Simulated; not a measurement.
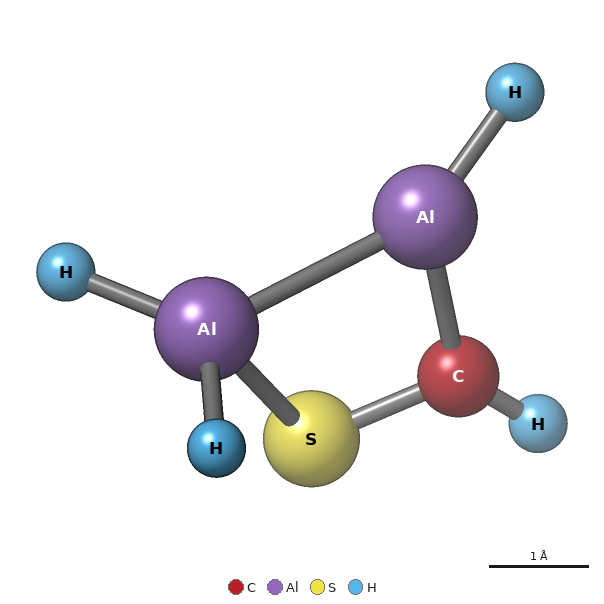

Atoms fade into the background with distance from the viewer. The geometry was computed by an optimisation with PBE0-D4/def2-TZVP. No frequency run is at hand to confirm it as a minimum. Masses are those of the most abundant isotopes; constants are for the rigid equilibrium geometry.

What kind of rotor is it, and what are its rotational constants in MHz?

An asymmetric top (C1): A = 3779, B = 3713, C = 1963 MHz. Ray's parameter κ is 0.93, close to the oblate limit.

Time and hardware: the PBE0-D4/def2-TZVP run behind this (8 atoms in its input) took 63 s of wall time on 2 threads of Intel Xeon Platinum 8259CL. The host was shared, and the program was a development build.
